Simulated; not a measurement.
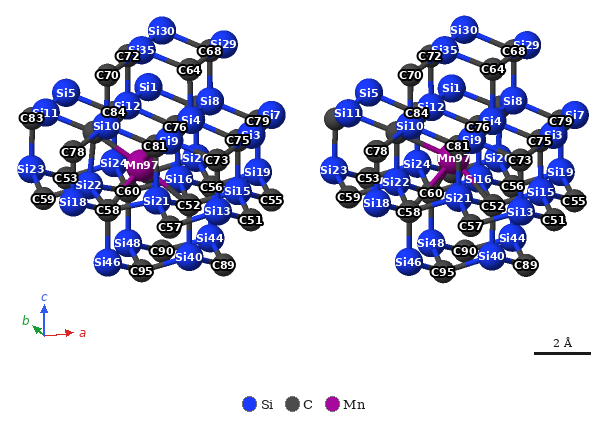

Two geometries of a defect cell of composition Si$_{48}$C$_{48}$Mn (cell charge +2), drawn at one scale. One is the start of a relaxation, the other its converged end. The picture is a ball-and-stick view of the atoms within 5.0 Å of the atom that moves most (axes of the cell of the calculation (origin shifted)), seen slightly off an axis.

All numbers below come from DFT, PBEsol, PAW, plane waves. Settings: plane-wave cutoff 420 eV; k-point mesh 1 × 1 × 1; mesh shifted by (0.25, 0.25, 0.25); collinear spin; atoms relaxed in a fixed cell; force threshold 0.03 eV/Å; at most 80 steps.

> Which one is relaxed?

The left one is the relaxed one. The energy falls by 8.400 eV per cell of the calculation in 5 geometry steps. The largest force component goes from 18 to 0.013 eV/Å. The largest move is that of the Mn atom, 0.49 Å along [−2 −1 −1]. Largest moves by element: Mn 0.49 Å, Si 0.21 Å, C 0.13 Å. The cell stays as it was. Some distances before and after: C–Mn 2.766 → 2.218 Å, Mn–Si 1.645 → 2.134 Å, C–Mn 1.636 → 2.101 Å, Mn–Si 2.214 → 2.570 Å. Bond angles that change, for instance: C–Mn–C 150.8° → 175.0°, C–Mn–C 151.9° → 174.9°, Si–C–Mn 64.0° → 79.4°. Cost: 7.4 s on 1 × NVIDIA GB200 with 8 threads of Arm Neoverse-V2, peak memory 2 GiB.

Limits of the set-up: the cell is charged, on a uniform background, and energies carry no finite-size correction.
